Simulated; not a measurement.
# Al5Si: single-point calculation

- system: Al5Si (slab, 6 atoms in the cell)
- method: DFT, PBEsol, plane waves, PAW, no spin polarisation

Figures and captions count atoms from 1; the log counts them from 0 in places.

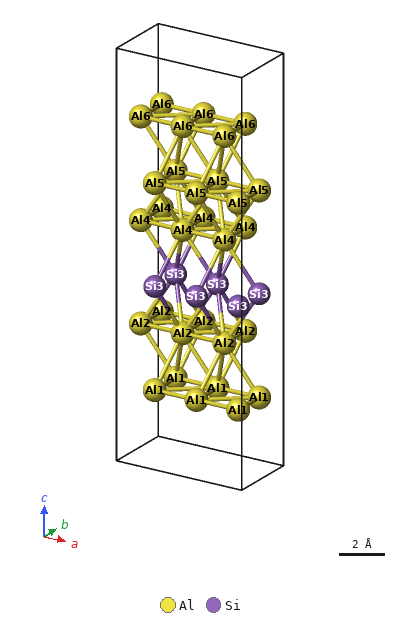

**Figure 1.** The structure as given in the input (ball-and-stick view of the 3 × 2 repeat of the cell, with the vacuum cut short, seen slightly off an axis; atoms are numbered from 1 in the order of the input). An atom can appear more than once, as a periodic image.

### The input
```yaml
crystal:
  lattice:
    - [2.8454993653, 0.0, 0.0]
    - [-1.4227496826, 2.4642747368, 0.0]
    - [0.0, 0.0, 27.6351]
  atoms:
    - { symbol: Al, position: [0.8333333333, 0.1666666667, 0.2866063369] }
    - { symbol: Al, position: [0.1666666667, 0.8333333333, 0.3721625656] }
    - { symbol: Si, position: [0.8333333333, 0.1666666667, 0.4574975363] }
    - { symbol: Al, position: [0.1666666667, 0.8333333333, 0.5425024636] }
    - { symbol: Al, position: [0.8333333333, 0.1666666667, 0.6278374288] }
    - { symbol: Al, position: [0.1666666667, 0.8333333333, 0.7133936689] }
kpoints:
  mp_grid: { grid: [10, 10, 1], shift: [0.5, 0.5, 0.0] }
scf:
  occupations: { method: fermi_dirac, width: 0.1 }
  n_extra_bands: 4
hamiltonian:
  xc: pbesol
  pseudopotentials: { kind: paw }
output:
  forces: true
  stress: true
  eigenvalues: true
efield:
  axis: 3
  amplitude: 0
  dipole_correction: true
```

Command:
```bash
dft run input.yaml --threads 2 --pin off --max-ram 4096MiB --backend cpu --events-out ev --progress --plain --runs-dir out
```

### Output
```
Warning: crystal.symmetry: narrowed to the stabiliser of the k-point mesh — unitary ops 6 → 2; excluded 4 operations that carry a point of the 10×10×1 mesh (shift [0.5, 0.5, 0]) off the mesh (the run samples exactly the mesh kpoints.mp_grid names, as under crystal.symmetry.detect: false, and its converged state has the mesh's symmetry, not the crystal's; ε∞, the Born charges and the force constants of a linear response (`dielectric:` by the response, `phonons.method: dfpt`) are averaged over those of the crystal's operations that the state keeps within a tolerance, where `mesh_tensors`, `unaveraged_element` or `gamma_mean_max_change_ev_ang2` stands beside them; a row that `dielectric.field_direction` solves alone is averaged likewise, with nothing beside; a Γ-centred mesh of equal divisions is mapped onto itself by every operation and keeps the whole group, as does a half-shifted one under kpoints.further_shifts: images)
scf.n_extra_bands = 4 over 10 filled bands (N_el = 19.0): the run solves 14 bands
Engine: dft, aarch64-unknown-linux-gnu
Pseudopotentials: kind: paw
Pseudopotential: Al, paw, valence charge 3, recommended cutoff 420 eV (normal), Al.paw
Pseudopotential: Si, paw, valence charge 4, recommended cutoff 420 eV (normal), Si.paw
Functional definition: PBEsol
  exchange = pbesol_x
  correlation = pbesol_c
Crystal: 6 atoms, lattice volume = 193.780 Å³
Basis set: ecut = 420 eV, 3801 PW (Γ), exchange–correlation on 40×40×384 points (8 copies of the dense FFT grid, shifted against one another)
Bands: 14, of which v1, the nominal top of the filled ones, is band 10 counted from 1 (9 counted from 0)
Symmetry: 2 space group operations
k-points: 30 of 100 (time reversal used)
Non-local potential: Al, projectors of the file, l = 0: 2, l = 1: 2, l = 2: 1
Non-local potential: Si, projectors of the file, l = 0: 2, l = 1: 2, l = 2: 2
PAW form: soft (Blöchl's): semilocal exchange-correlation on the pseudo side does not see the compensation charge
PAW frozen core: Al, regenerated for the run's functional, and the local potential with it (the file was generated under x = pbe(κ = 0.804, μ = 0.2195149727645171), c = pbe(β = 0.06672455060314922))
PAW frozen core: Si, regenerated for the run's functional, and the local potential with it (the file was generated under x = pbe(κ = 0.804, μ = 0.2195149727645171), c = pbe(β = 0.06672455060314922))
PAW one-centre angular grid: Al, 110 points (default); XC on 64 Gauss nodes
PAW one-centre angular grid: Si, 110 points (default); XC on 64 Gauss nodes
Initial density: superposition of atomic densities (neutral atoms: chi_scale 0, normalization atom), corrected by the library's trained network
Initial wavefunctions: pseudopotential atomic-orbital guess
Functional: x = pbesol(κ = 0.804, μ = 0.12345679012345678), c = pbesol(β = 0.046)
SCF iter   1: F=—  HF=-3242.925740 eV  |F-HF|=—  |Δ(HF+E_count)|=         —  Δρ=2.32e-3  dr2=2.81e-1  ethr=1.77e-3  p=-0.001 e·Å  D=-8.06e-4 V/Å  ΔV_dip=0.02 eV  dr2_dipole=6.96e-3  V_vac-E_F(+/−)=4.13/4.11 eV  ⟨swp⟩=8.5  Hψ=3264  notcnv=0
efield: sawtooth ramp at fractional position 0.9500 (placed from the atoms, in the widest stretch of the axis that holds none; the zero of the levels goes with the place), width 0.1000; the density the first Hamiltonian is built on has a dipole p = -0.001 e·Å; the dipole correction subtracts the counter field D = -8.06e-4 V/Å, which shifts the + side's vacuum level by +0.02 eV against the − side's; the planar-averaged density in the ramp window peaks in size at 5.8e-5 e/Å³
preconditioner: auto → LDOS  [metal: Δε(μ)=0.075 eV  Ē_g=6.491 eV  σ=0.100 eV  W_gap=0.18  n_scr=16 (ndim 8)  ℏωp=11.6 eV  f_vac=0.402  D(μ)=2.57/eV (n_scr^D=12)  β→1.0]
SCF iter   2: F=—  HF=-3242.914061 eV  |F-HF|=—  |Δ(HF+E_count)|=   1.17e-2  Δρ=6.94e-4  dr2=2.82e-3  ethr=1.48e-3  p=-0.002 e·Å  D=-1.97e-3 V/Å  ΔV_dip=0.05 eV  dr2_dipole=2.20e-4  V_vac-E_F(+/−)=4.05/4.00 eV  ⟨swp⟩=1.5  Hψ=701  notcnv=0
SCF iter   3: F=—  HF=-3242.913935 eV  |F-HF|=—  |Δ(HF+E_count)|=   1.26e-4  Δρ=1.81e-4  dr2=4.09e-4  ethr=1.48e-5  p=-0.001 e·Å  D=-1.22e-3 V/Å  ΔV_dip=0.03 eV  dr2_dipole=2.59e-7  V_vac-E_F(+/−)=4.06/4.03 eV  ⟨swp⟩=2.5  Hψ=822  notcnv=0
SCF iter   4: F=—  HF=-3242.913912 eV  |F-HF|=—  |Δ(HF+E_count)|=   2.33e-5  Δρ=2.98e-5  dr2=1.44e-5  ethr=2.15e-6  p=-0.001 e·Å  D=-1.40e-3 V/Å  ΔV_dip=0.04 eV  dr2_dipole=6.10e-8  V_vac-E_F(+/−)=4.05/4.02 eV  ⟨swp⟩=2.2  Hψ=639  notcnv=0
SCF iter   5: F=—  HF=-3242.913969 eV  |F-HF|=—  |Δ(HF+E_count)|=   5.70e-5  Δρ=7.32e-6  dr2=1.89e-7  ethr=7.57e-8  p=-0.001 e·Å  D=-1.37e-3 V/Å  ΔV_dip=0.04 eV  dr2_dipole=2.48e-8  V_vac-E_F(+/−)=4.05/4.02 eV  ⟨swp⟩=2.4  Hψ=673  notcnv=0
SCF iter   6: F=-3242.913969 eV  HF=-3242.913969 eV  |F-HF|=9.04e-9  |Δ(HF+E_count)|=   1.44e-7  Δρ=2.15e-6  dr2=2.39e-8  ethr=5.26e-10  p=-0.001 e·Å  D=-1.36e-3 V/Å  ΔV_dip=0.04 eV  dr2_dipole=2.19e-11  V_vac-E_F(+/−)=4.05/4.02 eV  ⟨swp⟩=9.8  Hψ=2497  notcnv=0
SCF 1 converged in 6 iterations: F = -3242.913969 eV  dr2 = 2.39e-8
  greatest PAW one-centre occupation: 0.683 electrons in one spin orbital (limit 2), on the Si atom at site 2 (counted from 0), in its partial waves of l = 0
SCF converged after 6 iterations
Free energy (F): -3242.913969 eV
Harris-Foulkes:  -3242.913969 eV  (|F-HF|=9.04e-9)
Internal energy: -3242.828368 eV  (E = F + TS)
E sigma→0 (E₀):  -3242.871168 eV
Entropy (-TS):   -0.085602 eV (-14.267 meV/atom)
Fermi energy:    2.195025 eV
Dipole field:    D = -0.001370 V/Å  (p = -0.001467 e·Å, saw-weighted, corrected)
Work function:   Φ+ = 4.0532 eV   Φ− = 4.0154 eV
Levels:          The Fermi level and band energies are counted from a zero that moves with the ramp; work functions are not
--- Per-component energies (eV) ---
  E_band       = -42.768085
  E_kinetic    = 148.948832
  E_local      = -5380.478088  (includes V_loc(G=0)·N_el)
  E_nonlocal   = 77.509856
  E_hartree    = 2660.140504
  E_xc         = -249.311660
  E_vxc        = -189.426341  (∫ρ·V_xc dr)
  E_paw        = -2771.430020  (= ΣΔE_a)
  E_vpaw       = -19.596185  (= ΣTr[D̂ρ^β])
  E_aug_tail   = -0.000006  (compensation charges beyond the density's cutoff)
  E_efield     = 0.000001  (sawtooth field / dipole correction)
  E_vefield    = -0.001607  (∫n·V_field dr)
  E_ewald      = 2271.664957
  E_core_change = 0.127256  (= ΣΔE_core)
  E_smearing   = -0.085602  (= −TS)
  E_closure    = 0.000000  (closes the sum)
  Σ components = -3242.913969   (vs F -3242.913969, Δ=0.00e0)
--- Forces (eV/Å), atoms counted from 1 ---
  atom   1  Al     0.00045768    -0.00026424     0.04961245
  atom   2  Al    -0.00616559     0.00355971     0.29875046
  atom   3  Si    -0.00624661     0.00360648    -0.09029026
  atom   4  Al     0.01788365    -0.01032513    -0.20402224
  atom   5  Al    -0.00294838     0.00170225    -0.00513666
  atom   6  Al    -0.00298098     0.00172107    -0.04891732
  max |Σ_I F_I| component: 3.58e-6 eV/Å
--- Stress (GPa, compression-positive) ---
       -2.642713       0.151086       0.016082
        0.151086      -2.468254      -0.009285
        0.016082      -0.009285      -1.478829
  P = ⅓ Tr σ = -2.1966 GPa (-21.966 kbar)
--- Band table (eV; the first three rows and the last of 30) ---
  k-point 0: bands = ["-9.7683", "-8.1650", "-7.5616", "-6.4882", "-5.0548", "-3.5481", "-1.7254", "0.3046", "2.3274", "4.3622", "5.7281", "6.5711", "6.7447", "8.3203"]
  k-point 1: bands = ["-9.1729", "-7.5609", "-6.9601", "-5.8904", "-4.4625", "-2.9533", "-1.1559", "0.8722", "2.8796", "4.8952", "5.6144", "6.2982", "7.0835", "7.2979"]
  k-point 2: bands = ["-8.1076", "-6.4803", "-5.8844", "-4.8218", "-3.4059", "-1.8968", "-0.1378", "1.8374", "2.3349", "3.6279", "4.1910", "4.5889", "5.4271", "6.1246"]
  k-point 29: bands = ["-5.2311", "-3.5331", "-2.9687", "-2.7326", "-1.9373", "-1.2842", "-0.6993", "-0.2762", "0.4529", "1.1146", "1.7420", "2.7993", "3.3486", "4.7263"]
```

### Key numbers

- outcome: converged
- electrons treated: 19
- free energy: −3242.9140 eV
- Fermi energy: 2.195 eV
- largest force (length of the vector): 0.299 eV/Å
- hardware: 2 threads of Arm Neoverse V1, 24 GiB of memory available, shared host
- wall time: 6 s (CPU time 12 s)
- peak memory: 0.39 GiB

### Notes

Settings chosen away from the usual ones: kpoints.mp_grid.grid = [10, 10, 1], scf.n_extra_bands = 4, kpoints.mp_grid.shift = [0.5, 0.5, 0.0]. These settings are looser than, or depart from, a standard set-up, so the numbers are not reference values for this system. The program warns: the k-point mesh lowers the symmetry that the run can use.
